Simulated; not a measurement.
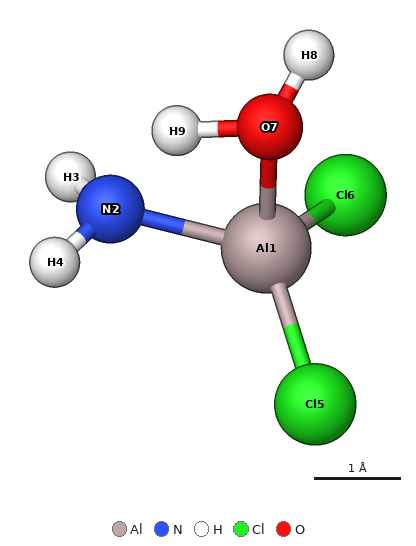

*The input geometry (ball-and-stick view, seen at a tilt; atoms are numbered from 1 in the order of the input). Sticks mark near contacts.*

Molecular dynamics of AlNH$_{4}$Cl$_{2}$O (part 1 of 3)

AlNH$_{4}$Cl$_{2}$O, computed with RKS B3LYP/def2-SVP.

It belongs to a series of runs on one base structure; here: dynamics from the highest image of the converged band. Figures and captions count atoms from 1; the log counts them from 0 in places.

**Log**
```
Engine: dft, aarch64-unknown-linux-gnu
Functional definition: B3LYP
  parameter a0 = 0.2
  parameter ax = 0.72
  parameter ac = 0.81
  exchange = (1 - a0 - ax)*slater_x + ax*b88_x + a0*exact_x
  correlation = (1 - ac)*vwn_rpa_c + ac*lyp_c
1028 factors; integrals over basis functions are off by at most 2.9e-4 eV
mean field evaluation 1: about -35230.4261 eV, gradient 6.7e1 eV
mean field evaluation 2: about -35219.9309 eV, gradient 9.6e1 eV
mean field evaluation 4: about -35238.9158 eV, gradient 2.9e0 eV
mean field evaluation 8: about -35238.9487 eV, gradient 2.1e-1 eV
mean field evaluation 16: about -35238.9488 eV, gradient 1.5e-5 eV
mean field -35238.94880945 eV, -1295.0074829297 hartree, gradient 1.5e-5 eV, S^2 0.000000; 0 other end points of the search recorded, 0 dependent functions left out
the calculation of the forces begins
reference -35238.94905691 eV, -1295.0074920240 hartree; 33, 33 occupied and 69, 69 virtual orbitals, 1028 factors
md step     0: t =     0.00 fs  T =   300.0 K  F+E_penalty+E_count = -35238.94880945 eV  E_kin = 0.271446 eV  conserved = -35238.67736345 eV  (27 SCF iters)
these checks for a lower state are left out or cut short: starts, cluster_reference, orbital_swaps, neighbouring_geometries, increment
1028 factors; integrals over basis functions are off by at most 2.8e-4 eV
mean field -35238.94454590 eV, -1295.0073262475 hartree, gradient 2.6e-5 eV, S^2 0.000000; 0 other end points of the search recorded, 0 dependent functions left out
the calculation of the forces begins
reference -35238.94479295 eV, -1295.0073353262 hartree; 33, 33 occupied and 69, 69 virtual orbitals, 1028 factors
md step     1: t =     0.50 fs  T =   295.4 K  F+E_penalty+E_count = -35238.94454590 eV  E_kin = 0.267310 eV  conserved = -35238.67723609 eV  (29 SCF iters)
[... from here on the SCF iterations and repeated set-up lines of each step are left out, up to the last step ...]
md step     2: t =     1.00 fs  T =   283.8 K  F+E_penalty+E_count = -35238.93369945 eV  E_kin = 0.256784 eV  conserved = -35238.67691508 eV  (29 SCF iters)
md step     3: t =     1.50 fs  T =   270.3 K  F+E_penalty+E_count = -35238.92115875 eV  E_kin = 0.244601 eV  conserved = -35238.67655810 eV  (28 SCF iters)
md step     4: t =     2.00 fs  T =   260.8 K  F+E_penalty+E_count = -35238.91233354 eV  E_kin = 0.235970 eV  conserved = -35238.67636381 eV  (29 SCF iters)
md step     5: t =     2.50 fs  T =   258.3 K  F+E_penalty+E_count = -35238.91017166 eV  E_kin = 0.233732 eV  conserved = -35238.67643951 eV  (28 SCF iters)
md step     6: t =     3.00 fs  T =   261.7 K  F+E_penalty+E_count = -35238.91355621 eV  E_kin = 0.236831 eV  conserved = -35238.67672500 eV  (28 SCF iters)
md step     7: t =     3.50 fs  T =   266.5 K  F+E_penalty+E_count = -35238.91818942 eV  E_kin = 0.241147 eV  conserved = -35238.67704237 eV  (30 SCF iters)
md step     8: t =     4.00 fs  T =   267.5 K  F+E_penalty+E_count = -35238.91924742 eV  E_kin = 0.242027 eV  conserved = -35238.67722086 eV  (29 SCF iters)
md step     9: t =     4.50 fs  T =   261.7 K  F+E_penalty+E_count = -35238.91398233 eV  E_kin = 0.236792 eV  conserved = -35238.67718986 eV  (29 SCF iters)
md step    10: t =     5.00 fs  T =   249.6 K  F+E_penalty+E_count = -35238.90286235 eV  E_kin = 0.225875 eV  conserved = -35238.67698748 eV  (30 SCF iters)
md step    11: t =     5.50 fs  T =   234.7 K  F+E_penalty+E_count = -35238.88903468 eV  E_kin = 0.212319 eV  conserved = -35238.67671593 eV  (30 SCF iters)
md step    12: t =     6.00 fs  T =   221.3 K  F+E_penalty+E_count = -35238.87675569 eV  E_kin = 0.200269 eV  conserved = -35238.67648702 eV  (29 SCF iters)
md step    13: t =     6.50 fs  T =   213.6 K  F+E_penalty+E_count = -35238.86963057 eV  E_kin = 0.193248 eV  conserved = -35238.67638290 eV  (25 SCF iters)
md step    14: t =     7.00 fs  T =   213.1 K  F+E_penalty+E_count = -35238.86929284 eV  E_kin = 0.192855 eV  conserved = -35238.67643764 eV  (30 SCF iters)
md step    15: t =     7.50 fs  T =   219.1 K  F+E_penalty+E_count = -35238.87486173 eV  E_kin = 0.198233 eV  conserved = -35238.67662904 eV  (29 SCF iters)
md step    16: t =     8.00 fs  T =   228.1 K  F+E_penalty+E_count = -35238.88330986 eV  E_kin = 0.206429 eV  conserved = -35238.67688101 eV  (30 SCF iters)
md step    17: t =     8.50 fs  T =   236.1 K  F+E_penalty+E_count = -35238.89068772 eV  E_kin = 0.213606 eV  conserved = -35238.67708168 eV  (30 SCF iters)
md step    18: t =     9.00 fs  T =   239.6 K  F+E_penalty+E_count = -35238.89388932 eV  E_kin = 0.216765 eV  conserved = -35238.67712415 eV  (27 SCF iters)
md step    19: t =     9.50 fs  T =   238.0 K  F+E_penalty+E_count = -35238.89229136 eV  E_kin = 0.215326 eV  conserved = -35238.67696578 eV  (30 SCF iters)
md step    20: t =    10.00 fs  T =   234.0 K  F+E_penalty+E_count = -35238.88836751 eV  E_kin = 0.211698 eV  conserved = -35238.67666954 eV  (30 SCF iters)
md step    21: t =    10.50 fs  T =   232.4 K  F+E_penalty+E_count = -35238.88669336 eV  E_kin = 0.210311 eV  conserved = -35238.67638190 eV  (30 SCF iters)
md step    22: t =    11.00 fs  T =   238.1 K  F+E_penalty+E_count = -35238.89172076 eV  E_kin = 0.215478 eV  conserved = -35238.67624269 eV  (29 SCF iters)
md step    23: t =    11.50 fs  T =   253.5 K  F+E_penalty+E_count = -35238.90566478 eV  E_kin = 0.229368 eV  conserved = -35238.67629725 eV  (28 SCF iters)
md step    24: t =    12.00 fs  T =   277.8 K  F+E_penalty+E_count = -35238.92780275 eV  E_kin = 0.251319 eV  conserved = -35238.67648338 eV  (29 SCF iters)
md step    25: t =    12.50 fs  T =   308.0 K  F+E_penalty+E_count = -35238.95538965 eV  E_kin = 0.278695 eV  conserved = -35238.67669501 eV  (28 SCF iters)
md step    26: t =    13.00 fs  T =   340.9 K  F+E_penalty+E_count = -35238.98529680 eV  E_kin = 0.308444 eV  conserved = -35238.67685314 eV  (29 SCF iters)
md step    27: t =    13.50 fs  T =   373.9 K  F+E_penalty+E_count = -35239.01528154 eV  E_kin = 0.338337 eV  conserved = -35238.67694504 eV  (29 SCF iters)
md step    28: t =    14.00 fs  T =   405.9 K  F+E_penalty+E_count = -35239.04426683 eV  E_kin = 0.367244 eV  conserved = -35238.67702298 eV  (29 SCF iters)
md step    29: t =    14.50 fs  T =   436.0 K  F+E_penalty+E_count = -35239.07163153 eV  E_kin = 0.394461 eV  conserved = -35238.67717008 eV  (29 SCF iters)
md step    30: t =    15.00 fs  T =   462.6 K  F+E_penalty+E_count = -35239.09602328 eV  E_kin = 0.418582 eV  conserved = -35238.67744134 eV  (29 SCF iters)
md step    31: t =    15.50 fs  T =   482.7 K  F+E_penalty+E_count = -35239.11459053 eV  E_kin = 0.436799 eV  conserved = -35238.67779172 eV  (30 SCF iters)
md step    32: t =    16.00 fs  T =   492.5 K  F+E_penalty+E_count = -35239.12367763 eV  E_kin = 0.445645 eV  conserved = -35238.67803229 eV  (30 SCF iters)
md step    33: t =    16.50 fs  T =   490.3 K  F+E_penalty+E_count = -35239.12152325 eV  E_kin = 0.443626 eV  conserved = -35238.67789728 eV  (30 SCF iters)
md step    34: t =    17.00 fs  T =   480.3 K  F+E_penalty+E_count = -35239.11185008 eV  E_kin = 0.434573 eV  conserved = -35238.67727725 eV  (30 SCF iters)
md step    35: t =    17.50 fs  T =   473.6 K  F+E_penalty+E_count = -35239.10498148 eV  E_kin = 0.428508 eV  conserved = -35238.67647373 eV  (30 SCF iters)
md step    36: t =    18.00 fs  T =   483.1 K  F+E_penalty+E_count = -35239.11317892 eV  E_kin = 0.437083 eV  conserved = -35238.67609592 eV  (29 SCF iters)
md step    37: t =    18.50 fs  T =   514.4 K  F+E_penalty+E_count = -35239.14198856 eV  E_kin = 0.465480 eV  conserved = -35238.67650838 eV  (27 SCF iters)
md step    38: t =    19.00 fs  T =   561.2 K  F+E_penalty+E_count = -35239.18522002 eV  E_kin = 0.507780 eV  conserved = -35238.67743995 eV  (30 SCF iters)
md step    39: t =    19.50 fs  T =   608.5 K  F+E_penalty+E_count = -35239.22881063 eV  E_kin = 0.550540 eV  conserved = -35238.67827081 eV  (29 SCF iters)
md step    40: t =    20.00 fs  T =   642.3 K  F+E_penalty+E_count = -35239.25977887 eV  E_kin = 0.581197 eV  conserved = -35238.67858237 eV  (30 SCF iters)
md step    41: t =    20.50 fs  T =   656.8 K  F+E_penalty+E_count = -35239.27264319 eV  E_kin = 0.594287 eV  conserved = -35238.67835643 eV  (30 SCF iters)
md step    42: t =    21.00 fs  T =   654.6 K  F+E_penalty+E_count = -35239.27012630 eV  E_kin = 0.592309 eV  conserved = -35238.67781707 eV  (30 SCF iters)
md step    43: t =    21.50 fs  T =   644.2 K  F+E_penalty+E_count = -35239.26007167 eV  E_kin = 0.582858 eV  conserved = -35238.67721321 eV  (28 SCF iters)
md step    44: t =    22.00 fs  T =   635.5 K  F+E_penalty+E_count = -35239.25171203 eV  E_kin = 0.575010 eV  conserved = -35238.67670216 eV  (28 SCF iters)
md step    45: t =    22.50 fs  T =   637.4 K  F+E_penalty+E_count = -35239.25311642 eV  E_kin = 0.576769 eV  conserved = -35238.67634722 eV  (29 SCF iters)
md step    46: t =    23.00 fs  T =   656.3 K  F+E_penalty+E_count = -35239.26999862 eV  E_kin = 0.593827 eV  conserved = -35238.67617178 eV  (28 SCF iters)
md step    47: t =    23.50 fs  T =   695.1 K  F+E_penalty+E_count = -35239.30518472 eV  E_kin = 0.628977 eV  conserved = -35238.67620780 eV  (29 SCF iters)
md step    48: t =    24.00 fs  T =   753.2 K  F+E_penalty+E_count = -35239.35805836 eV  E_kin = 0.681554 eV  conserved = -35238.67650482 eV  (29 SCF iters)
md step    49: t =    24.50 fs  T =   825.3 K  F+E_penalty+E_count = -35239.42385802 eV  E_kin = 0.746760 eV  conserved = -35238.67709802 eV  (30 SCF iters)
md step    50: t =    25.00 fs  T =   901.2 K  F+E_penalty+E_count = -35239.49332485 eV  E_kin = 0.815379 eV  conserved = -35238.67794561 eV  (30 SCF iters)
md step    51: t =    25.50 fs  T =   966.8 K  F+E_penalty+E_count = -35239.55363712 eV  E_kin = 0.874782 eV  conserved = -35238.67885470 eV  (30 SCF iters)
md step    52: t =    26.00 fs  T =  1008.2 K  F+E_penalty+E_count = -35239.59165714 eV  E_kin = 0.912207 eV  conserved = -35238.67944984 eV  (30 SCF iters)
md step    53: t =    26.50 fs  T =  1017.3 K  F+E_penalty+E_count = -35239.59978332 eV  E_kin = 0.920506 eV  conserved = -35238.67927713 eV  (29 SCF iters)
md step    54: t =    27.00 fs  T =   999.4 K  F+E_penalty+E_count = -35239.58246980 eV  E_kin = 0.904309 eV  conserved = -35238.67816079 eV  (29 SCF iters)
md step    55: t =    27.50 fs  T =   974.1 K  F+E_penalty+E_count = -35239.55801201 eV  E_kin = 0.881367 eV  conserved = -35238.67664474 eV  (30 SCF iters)
md step    56: t =    28.00 fs  T =   965.8 K  F+E_penalty+E_count = -35239.54973211 eV  E_kin = 0.873858 eV  conserved = -35238.67587451 eV  (27 SCF iters)
md step    57: t =    28.50 fs  T =   986.5 K  F+E_penalty+E_count = -35239.56920433 eV  E_kin = 0.892644 eV  conserved = -35238.67656051 eV  (29 SCF iters)
md step    58: t =    29.00 fs  T =  1025.8 K  F+E_penalty+E_count = -35239.60627445 eV  E_kin = 0.928143 eV  conserved = -35238.67813158 eV  (30 SCF iters)
md step    59: t =    29.50 fs  T =  1058.6 K  F+E_penalty+E_count = -35239.63721847 eV  E_kin = 0.957871 eV  conserved = -35238.67934789 eV  (30 SCF iters)
md step    60: t =    30.00 fs  T =  1064.5 K  F+E_penalty+E_count = -35239.64269436 eV  E_kin = 0.963169 eV  conserved = -35238.67952526 eV  (29 SCF iters)
md step    61: t =    30.50 fs  T =  1038.4 K  F+E_penalty+E_count = -35239.61842240 eV  E_kin = 0.939557 eV  conserved = -35238.67886521 eV  (29 SCF iters)
md step    62: t =    31.00 fs  T =   989.3 K  F+E_penalty+E_count = -35239.57308966 eV  E_kin = 0.895149 eV  conserved = -35238.67794055 eV  (29 SCF iters)
md step    63: t =    31.50 fs  T =   931.7 K  F+E_penalty+E_count = -35239.52017286 eV  E_kin = 0.842993 eV  conserved = -35238.67717987 eV  (30 SCF iters)
md step    64: t =    32.00 fs  T =   878.1 K  F+E_penalty+E_count = -35239.47128379 eV  E_kin = 0.794560 eV  conserved = -35238.67672351 eV  (29 SCF iters)
md step    65: t =    32.50 fs  T =   836.7 K  F+E_penalty+E_count = -35239.43361352 eV  E_kin = 0.757082 eV  conserved = -35238.67653147 eV  (29 SCF iters)
md step    66: t =    33.00 fs  T =   810.9 K  F+E_penalty+E_count = -35239.41021327 eV  E_kin = 0.733688 eV  conserved = -35238.67652572 eV  (28 SCF iters)
md step    67: t =    33.50 fs  T =   800.6 K  F+E_penalty+E_count = -35239.40105739 eV  E_kin = 0.724393 eV  conserved = -35238.67666407 eV  (28 SCF iters)
md step    68: t =    34.00 fs  T =   803.3 K  F+E_penalty+E_count = -35239.40374785 eV  E_kin = 0.726810 eV  conserved = -35238.67693746 eV  (28 SCF iters)
md step    69: t =    34.50 fs  T =   813.9 K  F+E_penalty+E_count = -35239.41379972 eV  E_kin = 0.736462 eV  conserved = -35238.67733759 eV  (29 SCF iters)
md step    70: t =    35.00 fs  T =   825.7 K  F+E_penalty+E_count = -35239.42495049 eV  E_kin = 0.747130 eV  conserved = -35238.67782062 eV  (28 SCF iters)
md step    71: t =    35.50 fs  T =   830.9 K  F+E_penalty+E_count = -35239.43004775 eV  E_kin = 0.751787 eV  conserved = -35238.67826125 eV  (28 SCF iters)
md step    72: t =    36.00 fs  T =   823.1 K  F+E_penalty+E_count = -35239.42314596 eV  E_kin = 0.744725 eV  conserved = -35238.67842129 eV  (28 SCF iters)
md step    73: t =    36.50 fs  T =   801.3 K  F+E_penalty+E_count = -35239.40307538 eV  E_kin = 0.725029 eV  conserved = -35238.67804642 eV  (28 SCF iters)
md step    74: t =    37.00 fs  T =   773.2 K  F+E_penalty+E_count = -35239.37676379 eV  E_kin = 0.699572 eV  conserved = -35238.67719141 eV  (28 SCF iters)
md step    75: t =    37.50 fs  T =   752.9 K  F+E_penalty+E_count = -35239.35771304 eV  E_kin = 0.681249 eV  conserved = -35238.67646451 eV  (27 SCF iters)
md step    76: t =    38.00 fs  T =   751.9 K  F+E_penalty+E_count = -35239.35688411 eV  E_kin = 0.680305 eV  conserved = -35238.67657871 eV  (28 SCF iters)
md step    77: t =    38.50 fs  T =   768.4 K  F+E_penalty+E_count = -35239.37275831 eV  E_kin = 0.695277 eV  conserved = -35238.67748130 eV  (29 SCF iters)
md step    78: t =    39.00 fs  T =   789.0 K  F+E_penalty+E_count = -35239.39222056 eV  E_kin = 0.713876 eV  conserved = -35238.67834497 eV  (28 SCF iters)
md step    79: t =    39.50 fs  T =   799.8 K  F+E_penalty+E_count = -35239.40218650 eV  E_kin = 0.723662 eV  conserved = -35238.67852406 eV  (30 SCF iters)
md step    80: t =    40.00 fs  T =   796.8 K  F+E_penalty+E_count = -35239.39906748 eV  E_kin = 0.720956 eV  conserved = -35238.67811113 eV  (29 SCF iters)
md step    81: t =    40.50 fs  T =   785.2 K  F+E_penalty+E_count = -35239.38802354 eV  E_kin = 0.710438 eV  conserved = -35238.67758524 eV  (30 SCF iters)
md step    82: t =    41.00 fs  T =   772.6 K  F+E_penalty+E_count = -35239.37633454 eV  E_kin = 0.699063 eV  conserved = -35238.67727133 eV  (30 SCF iters)
md step    83: t =    41.50 fs  T =   764.1 K  F+E_penalty+E_count = -35239.36851740 eV  E_kin = 0.691335 eV  conserved = -35238.67718263 eV  (30 SCF iters)
md step    84: t =    42.00 fs  T =   761.1 K  F+E_penalty+E_count = -35239.36583979 eV  E_kin = 0.688663 eV  conserved = -35238.67717631 eV  (30 SCF iters)
md step    85: t =    42.50 fs  T =   763.8 K  F+E_penalty+E_count = -35239.36827070 eV  E_kin = 0.691134 eV  conserved = -35238.67713675 eV  (30 SCF iters)
md step    86: t =    43.00 fs  T =   772.7 K  F+E_penalty+E_count = -35239.37620686 eV  E_kin = 0.699159 eV  conserved = -35238.67704741 eV  (30 SCF iters)
md step    87: t =    43.50 fs  T =   788.9 K  F+E_penalty+E_count = -35239.39076079 eV  E_kin = 0.713775 eV  conserved = -35238.67698532 eV  (30 SCF iters)
md step    88: t =    44.00 fs  T =   812.9 K  F+E_penalty+E_count = -35239.41262308 eV  E_kin = 0.735540 eV  conserved = -35238.67708325 eV  (30 SCF iters)
md step    89: t =    44.50 fs  T =   842.9 K  F+E_penalty+E_count = -35239.44010553 eV  E_kin = 0.762650 eV  conserved = -35238.67745504 eV  (30 SCF iters)
md step    90: t =    45.00 fs  T =   872.6 K  F+E_penalty+E_count = -35239.46759282 eV  E_kin = 0.789528 eV  conserved = -35238.67806463 eV  (30 SCF iters)
md step    91: t =    45.50 fs  T =   892.7 K  F+E_penalty+E_count = -35239.48632722 eV  E_kin = 0.807703 eV  conserved = -35238.67862421 eV  (30 SCF iters)
md step    92: t =    46.00 fs  T =   895.3 K  F+E_penalty+E_count = -35239.48880723 eV  E_kin = 0.810102 eV  conserved = -35238.67870502 eV  (29 SCF iters)
md step    93: t =    46.50 fs  T =   880.6 K  F+E_penalty+E_count = -35239.47488016 eV  E_kin = 0.796750 eV  conserved = -35238.67813055 eV  (30 SCF iters)
md step    94: t =    47.00 fs  T =   858.2 K  F+E_penalty+E_count = -35239.45382217 eV  E_kin = 0.776506 eV  conserved = -35238.67731656 eV  (27 SCF iters)
md step    95: t =    47.50 fs  T =   841.1 K  F+E_penalty+E_count = -35239.43799718 eV  E_kin = 0.761010 eV  conserved = -35238.67698729 eV  (29 SCF iters)
md step    96: t =    48.00 fs  T =   834.5 K  F+E_penalty+E_count = -35239.43249417 eV  E_kin = 0.755111 eV  conserved = -35238.67738297 eV  (29 SCF iters)
md step    97: t =    48.50 fs  T =   832.9 K  F+E_penalty+E_count = -35239.43166511 eV  E_kin = 0.753665 eV  conserved = -35238.67799969 eV  (29 SCF iters)
md step    98: t =    49.00 fs  T =   826.5 K  F+E_penalty+E_count = -35239.42607520 eV  E_kin = 0.747825 eV  conserved = -35238.67825067 eV  (30 SCF iters)
md step    99: t =    49.50 fs  T =   810.0 K  F+E_penalty+E_count = -35239.41098161 eV  E_kin = 0.732909 eV  conserved = -35238.67807293 eV  (30 SCF iters)
md step   100: t =    50.00 fs  T =   784.7 K  F+E_penalty+E_count = -35239.38777014 eV  E_kin = 0.709981 eV  conserved = -35238.67778882 eV  (30 SCF iters)
md step   101: t =    50.50 fs  T =   753.9 K  F+E_penalty+E_count = -35239.35975392 eV  E_kin = 0.682110 eV  conserved = -35238.67764368 eV  (30 SCF iters)
md step   102: t =    51.00 fs  T =   719.6 K  F+E_penalty+E_count = -35239.32867579 eV  E_kin = 0.651070 eV  conserved = -35238.67760532 eV  (30 SCF iters)
md step   103: t =    51.50 fs  T =   682.5 K  F+E_penalty+E_count = -35239.29501018 eV  E_kin = 0.617517 eV  conserved = -35238.67749314 eV  (31 SCF iters)
md step   104: t =    52.00 fs  T =   644.6 K  F+E_penalty+E_count = -35239.26045386 eV  E_kin = 0.583261 eV  conserved = -35238.67719328 eV  (30 SCF iters)
md step   105: t =    52.50 fs  T =   610.9 K  F+E_penalty+E_count = -35239.22952861 eV  E_kin = 0.552759 eV  conserved = -35238.67676997 eV  (30 SCF iters)
md step   106: t =    53.00 fs  T =   588.1 K  F+E_penalty+E_count = -35239.20856497 eV  E_kin = 0.532122 eV  conserved = -35238.67644290 eV  (29 SCF iters)
md step   107: t =    53.50 fs  T =   581.3 K  F+E_penalty+E_count = -35239.20239323 eV  E_kin = 0.525936 eV  conserved = -35238.67645682 eV  (30 SCF iters)
md step   108: t =    54.00 fs  T =   590.0 K  F+E_penalty+E_count = -35239.21072921 eV  E_kin = 0.533821 eV  conserved = -35238.67690821 eV  (30 SCF iters)
md step   109: t =    54.50 fs  T =   607.0 K  F+E_penalty+E_count = -35239.22686270 eV  E_kin = 0.549233 eV  conserved = -35238.67762990 eV  (30 SCF iters)
md step   110: t =    55.00 fs  T =   621.2 K  F+E_penalty+E_count = -35239.24029231 eV  E_kin = 0.562059 eV  conserved = -35238.67823362 eV  (29 SCF iters)
md step   111: t =    55.50 fs  T =   623.6 K  F+E_penalty+E_count = -35239.24257007 eV  E_kin = 0.564244 eV  conserved = -35238.67832646 eV  (30 SCF iters)
md step   112: t =    56.00 fs  T =   613.6 K  F+E_penalty+E_count = -35239.23298514 eV  E_kin = 0.555155 eV  conserved = -35238.67783016 eV  (30 SCF iters)
md step   113: t =    56.50 fs  T =   599.3 K  F+E_penalty+E_count = -35239.21940763 eV  E_kin = 0.542249 eV  conserved = -35238.67715898 eV  (29 SCF iters)
```

Timing: the B3LYP/def2-SVP dynamics run behind this (9 atoms in its input) needed 8.1 min (wall time) on 2 threads of Arm Neoverse V2, with a peak memory of 0.22 GiB. Launch command: `dft run input.yaml --threads 2 --pin off --max-ram 3072MiB --backend cpu --events-out ev --progress --plain --runs-dir out`. The host was shared, so the time is rough. The program was a development build.
